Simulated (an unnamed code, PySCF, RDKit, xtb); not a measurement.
# Which structure has the formula C4H10Sn?, part 2 of 3

Given the formula C4H10Sn and nothing else, which arrangement of the atoms is the most stable in the gas at 298.15 K, and what are its properties?

xtb, the unnamed code and PySCF; isolated molecules. Earlier steps stand in the parts before.

## (6) Ranking at PBE0-D3(BJ)/def2-SVP

```tsv
label	spin	r2SCAN-D4/def2-SVP (kcal/mol)	PBE0-D3(BJ)/def2-SVP, relaxed (kcal/mol)	time
c773b	singlet	0.0	0.0	54 s
c773a	singlet	0.3	0.4	74 s
c487a	singlet	1.9	1.6	23 s
c487b	singlet	1.8	1.6	41 s
c722a	singlet	4.0	2.9	1.8 min
c722b	singlet	4.1	3.4	1.8 min
```

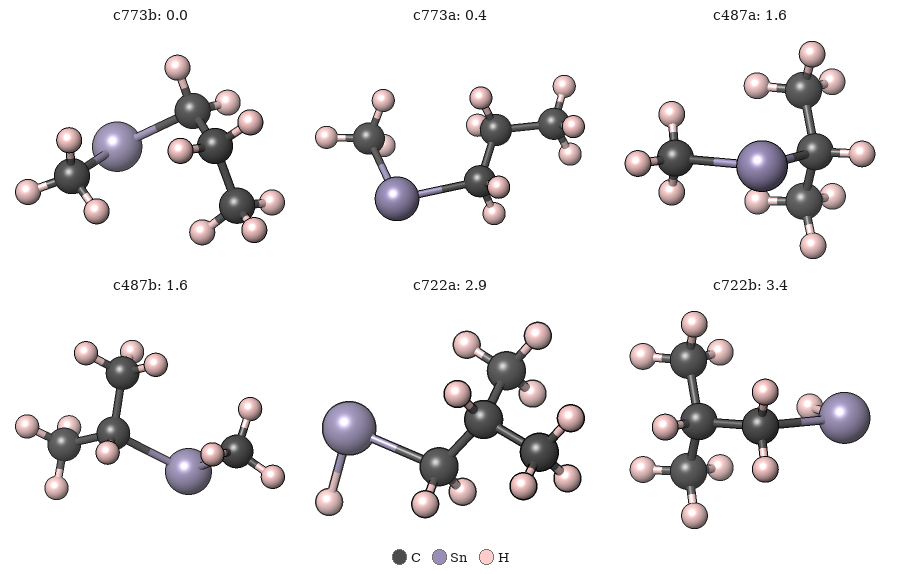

The relaxed structures, with energies at PBE0-D3(BJ)/def2-SVP in kcal/mol.

## (7) Harmonic analysis of the finalists

The lowest few in one piece go on as finalists (c722a, c722b drop out). Harmonic vibrations at PBE0-D3(BJ)/def2-SVP test each finalist and give the zero-point energy and the thermal terms. The first, c773b:

Input file input.yaml:

```yaml
crystal:
  periodic: [false, false, false]
  atoms:
    - symbol: C
      position_ang: [-0.703452, 0.999658, -2.001662]
    - symbol: C
      position_ang: [-0.056972, 0.999067, -0.623806]
    - symbol: C
      position_ang: [-0.983565, 0.477438, 0.466316]
    - symbol: C
      position_ang: [0.286329, -2.381540, -0.396217]
    - symbol: Sn
      position_ang: [-1.673571, -1.628962, 0.286936]
    - symbol: H
      position_ang: [-1.626124, 1.602459, -2.009247]
    - symbol: H
      position_ang: [-0.032914, 1.406261, -2.774338]
    - symbol: H
      position_ang: [-0.978882, -0.022451, -2.318381]
    - symbol: H
      position_ang: [0.273147, 2.027842, -0.386405]
    - symbol: H
      position_ang: [0.865568, 0.394695, -0.654589]
    - symbol: H
      position_ang: [-1.874435, 1.121529, 0.566468]
    - symbol: H
      position_ang: [-0.481707, 0.503335, 1.454187]
    - symbol: H
      position_ang: [0.307386, -3.478911, -0.460068]
    - symbol: H
      position_ang: [1.079342, -2.046357, 0.293706]
    - symbol: H
      position_ang: [0.525017, -1.967964, -1.390757]
basis:
  gaussian:
    orbitals: def2-SVP
magnetization:
  spin_polarized: false
hamiltonian:
  xc: {name: PBE0}
  dispersion: d3bj
scf:
  lower_state_search: off
phonons: {}
```

Run with:

```bash
$ dft run input.yaml --threads 2 --pin off --max-ram 4350MiB --events-out events.jsonl --progress --plain --runs-dir runs
```

Log, cut to the lines that bear on the results:

```text
Warning: RAYON_NUM_THREADS=2 ignored (pool sized by the plan → 2); use --threads N
Functional definition: PBE0
  name "PBE0"
[...]
1588 factors; integrals over basis functions are off by at most 4.3e-4 eV
[...]
mean field -10133.74153473 eV, -372.4081325046 hartree, gradient 2.0e-6 eV, S^2 0.000000; 0 other end points of the search recorded, 0 dependent functions left out
[...]
Atom 12 at     0.307386    -3.478911    -0.460068 Å, force    -0.000387    -0.000165    -0.000613 eV/Å
Atom 13 at     1.079342    -2.046357     0.293706 Å, force     0.000064     0.000635     0.000371 eV/Å
Atom 14 at     0.525017    -1.967964    -1.390757 Å, force     0.000301    -0.000777    -0.000959 eV/Å
Dipole moment:     0.083248     0.076732    -0.011917 e Å
[...]
Checks for a lower state left out: stability, starts, cluster_reference, orbital_swaps, neighbouring_geometries, increment
```

Wall time 4.8 min (2 threads of Arm Neoverse V2, shared host).

## (8) c487a is a saddle point: moving off it

The lowest mode of c487a is imaginary, 56i cm⁻¹. The structure is pushed 0.25 Å along it and relaxed again.

Input file input.yaml:

```yaml
crystal:
  periodic: [false, false, false]
  atoms:
    - {symbol: C, position_ang: [-0.066754, -1.648786, -0.136527]}
    - {symbol: C, position_ang: [1.060957, 1.095324, -1.484695]}
    - {symbol: C, position_ang: [0.661508, 1.788895, -0.185109]}
    - {symbol: C, position_ang: [-0.081130, 1.089622, -2.486382]}
    - {symbol: Sn, position_ang: [1.790429, -0.981234, -1.113730]}
    - {symbol: H, position_ang: [-0.972649, -1.365778, -0.753924]}
    - {symbol: H, position_ang: [-0.159682, -1.134712, 0.850449]}
    - {symbol: H, position_ang: [-0.069493, -2.748397, 0.030114]}
    - {symbol: H, position_ang: [1.910865, 1.629947, -1.919893]}
    - {symbol: H, position_ang: [1.484999, 1.820184, 0.551258]}
    - {symbol: H, position_ang: [-0.202372, 1.298267, 0.298945]}
    - {symbol: H, position_ang: [0.359933, 2.850869, -0.354021]}
    - {symbol: H, position_ang: [0.206429, 0.608808, -3.444962]}
    - {symbol: H, position_ang: [-0.970735, 0.563403, -2.106779]}
    - {symbol: H, position_ang: [-0.403364, 2.114642, -2.737718]}
basis:
  gaussian:
    orbitals: def2-SVP
relax:
  f_tol: 0.003
total_charge: 0
scf:
  lower_state_search: off
hamiltonian:
  xc: pbe0
  dispersion: d3bj
```

Run with:

```bash
$ dft run input.yaml --threads 2 --pin off --max-ram 4350MiB --events-out events.jsonl --progress --plain --runs-dir runs
```

Log, cut to the lines that bear on the results:

```text
Warning: RAYON_NUM_THREADS=2 ignored (pool sized by the plan → 2); use --threads N
[...]
[... 2 set-up lines as earlier in the session ...]
[...]
1588 factors; integrals over basis functions are off by at most 4.1e-4 eV
[...]
mean field -10133.64428879 eV, -372.4045587823 hartree, gradient 7.6e-6 eV, S^2 0.000000; 0 other end points of the search recorded, 0 dependent functions left out
[...]
Atom 11 at     0.302713     2.802615    -0.350017 Å, force    -0.000050     0.000060    -0.000095 eV/Å
Atom 12 at     0.275901     0.664914    -3.502949 Å, force     0.000121    -0.000175     0.000161 eV/Å
Atom 13 at    -0.945301     0.562360    -2.212715 Å, force     0.000041     0.000056     0.000072 eV/Å
Atom 14 at    -0.375139     2.142083    -2.774251 Å, force    -0.000081     0.000077     0.000059 eV/Å
Dipole moment:    -0.043510     0.059286     0.020127 e Å
Checks for a lower state left out: stability, starts, cluster_reference, orbital_swaps, neighbouring_geometries, increment
```

Run time: 58 s. Hardware: 2 threads of Arm Neoverse V2, shared host.

The energy changes by -0.10 kcal/mol.

## (9) Zero-point energy and free-energy terms

At 298.15 K and 1 atm, ideal gas, rigid rotor and harmonic oscillator:

```tsv
label	SMILES	spin	point group	lowest mode (cm⁻¹)	zero-point (kcal/mol)	G − E (kcal/mol)
c773b	CC[CH2][Sn][CH3]	singlet	C1	44	80.0	57.9
c773a	CC[CH2][Sn][CH3]	singlet	C1	27	79.9	57.4
c487a	[CH3][Sn][CH](C)C	singlet	C1	45	79.8	57.8
c487b	[CH3][Sn][CH](C)C	singlet	C1	30	79.7	57.3
```

Chiral structures get −RT ln 2 for their mirror image.

## (10) Last filter: a higher level

Single points at CCSD(T)/def2-SVP + MP2/def2-TZVPP - MP2/def2-SVP on the refined geometries decide the order.

c773b, CCSD(T)/def2-SVP:

Input file input.yaml:

```yaml
crystal:
  periodic: [false, false, false]
  atoms:
    - {symbol: C, position_ang: [-0.703452, 0.999658, -2.001662]}
    - {symbol: C, position_ang: [-0.056972, 0.999067, -0.623806]}
    - {symbol: C, position_ang: [-0.983565, 0.477438, 0.466316]}
    - {symbol: C, position_ang: [0.286329, -2.381540, -0.396217]}
    - {symbol: Sn, position_ang: [-1.673571, -1.628962, 0.286936]}
    - {symbol: H, position_ang: [-1.626124, 1.602459, -2.009247]}
    - {symbol: H, position_ang: [-0.032914, 1.406261, -2.774338]}
    - {symbol: H, position_ang: [-0.978882, -0.022451, -2.318381]}
    - {symbol: H, position_ang: [0.273147, 2.027842, -0.386405]}
    - {symbol: H, position_ang: [0.865568, 0.394695, -0.654589]}
    - {symbol: H, position_ang: [-1.874435, 1.121529, 0.566468]}
    - {symbol: H, position_ang: [-0.481707, 0.503335, 1.454187]}
    - {symbol: H, position_ang: [0.307386, -3.478911, -0.460068]}
    - {symbol: H, position_ang: [1.079342, -2.046357, 0.293706]}
    - {symbol: H, position_ang: [0.525017, -1.967964, -1.390757]}
basis:
  gaussian: {orbitals: def2-SVP}
correlation: {method: ccsd_t, frozen_orbitals: {H: 0, C: 1, Sn: 4}}
```

Run with:

```bash
$ dft run input.yaml --threads 2 --pin off --max-ram 4350MiB --events-out events.jsonl --progress --plain --runs-dir runs
```

Log, cut to the lines that bear on the results:

```text
Warning: RAYON_NUM_THREADS=2 ignored (pool sized by the plan → 2); use --threads N
Functional definition: HF
  name "HF"
[...]
1452 factors; integrals over basis functions are off by at most 1.3e-3 eV
[...]
mean field -10081.73012682 eV, -370.4967485184 hartree, gradient 4.5e-6 eV, S^2 0.000000; 0 other end points of the search recorded, 0 dependent functions left out; unrestricted orbitals would lower it
8 core orbitals not correlated: weight in the atoms' cores, before any rotation towards them, 1.000 or more for the frozen orbitals, at most 0.000 for the correlated occupied ones
reference -10081.73012682 eV, -370.4967485184 hartree; 20, 20 occupied and 104, 104 virtual orbitals, 1452 factors
second order -18.53720285 eV of doubles, -0.00000000 eV of singles
cycle   1  -19.78268265 eV  change    -1.2e0 eV  update   9.9e-2
[...]
cycle   9  -20.45417604 eV  change    6.2e-6 eV  update   2.9e-5
perturbative correction -0.64271653 eV, -0.0236193969 hartree
Total energy: -10102.82701939 eV, -371.2720450205 hartree
```

It took 37 s on 2 threads of Arm Neoverse V2, shared host; peak memory 1 GiB.

## (11) c773b at MP2/def2-TZVPP

input.yaml: that of step 10 with these lines changed.

```diff
@@ -19,3 +19,3 @@
 basis:
-  gaussian: {orbitals: def2-SVP}
-correlation: {method: ccsd_t, frozen_orbitals: {H: 0, C: 1, Sn: 4}}
+  gaussian: {orbitals: def2-TZVPP}
+correlation: {method: mp2, frozen_orbitals: {H: 0, C: 1, Sn: 4}}
```

Run with:

```bash
$ dft run input.yaml --threads 2 --pin off --max-ram 4350MiB --events-out events.jsonl --progress --plain --runs-dir runs
```

Log, cut to the lines that bear on the results:

```text
Warning: RAYON_NUM_THREADS=2 ignored (pool sized by the plan → 2); use --threads N
[... 2 set-up lines as earlier in the session ...]
[...]
1985 factors; integrals over basis functions are off by at most 1.1e-3 eV
[...]
mean field -10086.60654073 eV, -370.6759534242 hartree, gradient 7.4e-6 eV, S^2 0.000000; 0 other end points of the search recorded, 0 dependent functions left out; unrestricted orbitals would lower it
[...]
8 core orbitals not correlated: weight in the atoms' cores, before any rotation towards them, 1.000 or more for the frozen orbitals, at most 0.000 for the correlated occupied ones
reference -10086.60654073 eV, -370.6759534242 hartree; 20, 20 occupied and 286, 286 virtual orbitals, 1985 factors
second order -28.02611504 eV of doubles, -0.00000000 eV of singles
Total energy: -10114.63265577 eV, -371.7058941552 hartree
```

Run time: 13 s. Hardware: 2 threads of Arm Neoverse V2, shared host; peak memory 1.1 GiB.

## (12) c773a at CCSD(T)/def2-SVP

Input file input.yaml:

```yaml
basis:
  gaussian:
    orbitals: def2-SVP
crystal:
  periodic: [false, false, false]
  atoms:
    - {symbol: C, position_ang: [0.389705, 1.842527, -2.439123]}
    - {symbol: C, position_ang: [0.042886, 1.097281, -1.156078]}
    - {symbol: C, position_ang: [-0.462419, -0.319016, -1.391810]}
    - {symbol: C, position_ang: [-1.216909, 0.089346, 1.770078]}
    - {symbol: Sn, position_ang: [-1.052893, -1.578166, 0.337703]}
    - {symbol: H, position_ang: [0.752247, 2.862883, -2.235283]}
    - {symbol: H, position_ang: [1.174510, 1.315563, -3.005700]}
    - {symbol: H, position_ang: [-0.489120, 1.925482, -3.099138]}
    - {symbol: H, position_ang: [0.933508, 1.073992, -0.502732]}
    - {symbol: H, position_ang: [-0.710790, 1.674924, -0.594271]}
    - {symbol: H, position_ang: [-1.370917, -0.304301, -2.028981]}
    - {symbol: H, position_ang: [0.269760, -0.908917, -1.974099]}
    - {symbol: H, position_ang: [-1.983470, 0.801449, 1.418147]}
    - {symbol: H, position_ang: [-1.489499, -0.253452, 2.778349]}
    - {symbol: H, position_ang: [-0.264086, 0.642383, 1.821650]}
correlation:
  method: ccsd_t
  frozen_orbitals: {H: 0, C: 1, Sn: 4}
```

Run with:

```bash
$ dft run input.yaml --threads 2 --pin off --max-ram 4350MiB --events-out events.jsonl --progress --plain --runs-dir runs
```

Log, cut to the lines that bear on the results:

```text
Warning: RAYON_NUM_THREADS=2 ignored (pool sized by the plan → 2); use --threads N
[... 2 set-up lines as earlier in the session ...]
[...]
1453 factors; integrals over basis functions are off by at most 1.1e-3 eV
[...]
mean field -10081.74244865 eV, -370.4972013373 hartree, gradient 4.8e-6 eV, S^2 0.000000; 0 other end points of the search recorded, 0 dependent functions left out; unrestricted orbitals would lower it
8 core orbitals not correlated: weight in the atoms' cores, before any rotation towards them, 1.000 or more for the frozen orbitals, at most 0.000 for the correlated occupied ones
reference -10081.74244865 eV, -370.4972013373 hartree; 20, 20 occupied and 104, 104 virtual orbitals, 1453 factors
second order -18.51195280 eV of doubles, -0.00000000 eV of singles
cycle   1  -19.76150207 eV  change    -1.2e0 eV  update   9.9e-2
[...]
cycle   9  -20.43241403 eV  change    3.9e-6 eV  update   1.7e-5
perturbative correction -0.64000492 eV, -0.0235197470 hartree
Total energy: -10102.81486760 eV, -371.2715984504 hartree
```

It took 38 s on 2 threads of Arm Neoverse V2, shared host; peak memory 1 GiB.

For c773b, c773a, c487a, c487b the log finds that unrestricted Hartree-Fock orbitals lie lower, a sign to watch the closed-shell reference there.

## (13) Free energies and the winner

Energies in kcal/mol from c773b; G adds the thermal terms to the CCSD(T)/def2-SVP + MP2/def2-TZVPP - MP2/def2-SVP energy. The columns left of the relaxed level are at the tight-binding geometries.

```tsv
label	SMILES	spin	GFN2-xTB	HF/STO-3G	r2SCAN-D4/def2-SVP	PBE0-D3(BJ)/def2-SVP	HF/def2-SVP	MP2/def2-SVP	CCSD(T)/def2-SVP + MP2/def2-TZVPP - MP2/def2-SVP	G	share at equilibrium	T1
c773b	CC[CH2][Sn][CH3]	singlet	0.0	0.0	0.0	0.0	0.0	0.0	0.0	0.0	44.3 %	0.009
c773a	CC[CH2][Sn][CH3]	singlet	0.6	-0.7	0.3	0.4	-0.3	0.3	0.7	0.1	36.0 %	0.009
c487b	[CH3][Sn][CH](C)C	singlet	2.5	2.1	1.8	1.6	1.8	1.1	1.4	0.7	12.6 %	0.009
c487a	[CH3][Sn][CH](C)C	singlet	2.5	2.6	1.9	1.5	2.3	1.1	1.2	1.1	7.2 %	0.009
```

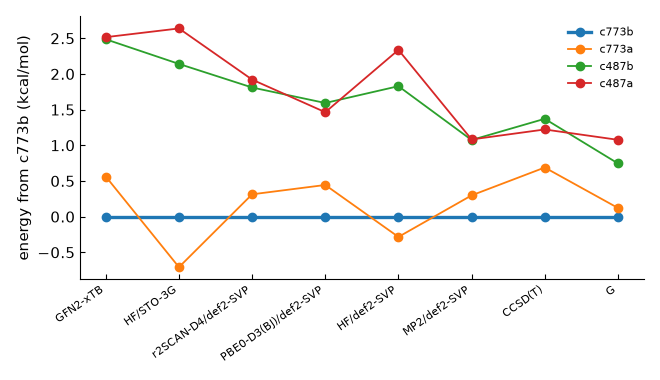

The finalists at each level, measured from c773b.

Lowest found: c773b, `CC[CH2][Sn][CH3]`, a singlet of point group C1. Bond lengths: C1–C2 1.522 Å, C2–C3 1.523 Å, C3–Sn5 2.224 Å, C4–Sn5 2.208 Å, C1–H6 1.102 Å, C1–H7 1.101 Å, C1–H8 1.105 Å, C2–H9 1.106 Å, C2–H10 1.103 Å, C3–H11 1.104 Å, C3–H12 1.108 Å, C4–H13 1.099 Å, C4–H14 1.103 Å, C4–H15 1.103 Å. Some angles: C1–C2–C3 112.9°, C2–C3–Sn5 117.1°, C3–Sn5–C4 94.2°, C1–C2–H9 108.7°, C1–C2–H10 109.3°, C3–C2–H9 110.3°, C3–C2–H10 109.9°, C2–C1–H6 111.2°, C2–C1–H7 112.1°, C2–C1–H8 111.4°.

```xyz
15

C    -0.7035    0.9997   -2.0017
C    -0.0570    0.9991   -0.6238
C    -0.9836    0.4774    0.4663
C     0.2863   -2.3815   -0.3962
Sn   -1.6736   -1.6290    0.2869
H    -1.6261    1.6025   -2.0092
H    -0.0329    1.4063   -2.7743
H    -0.9789   -0.0225   -2.3184
H     0.2731    2.0278   -0.3864
H     0.8656    0.3947   -0.6546
H    -1.8744    1.1215    0.5665
H    -0.4817    0.5033    1.4542
H     0.3074   -3.4789   -0.4601
H     1.0793   -2.0464    0.2937
H     0.5250   -1.9680   -1.3908
```

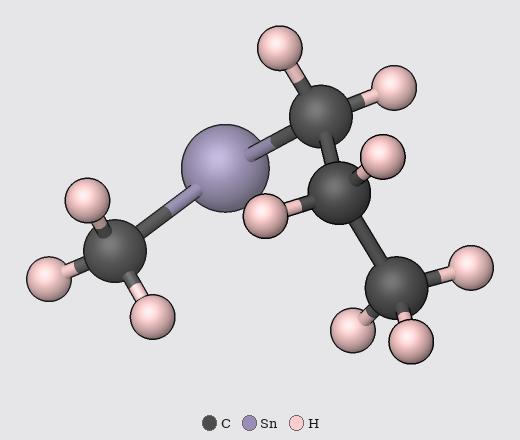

The lowest structure found, seen from a chosen angle (carbon dark grey, tin purple, hydrogen pink).

(Part 2 of 3 ends here.)
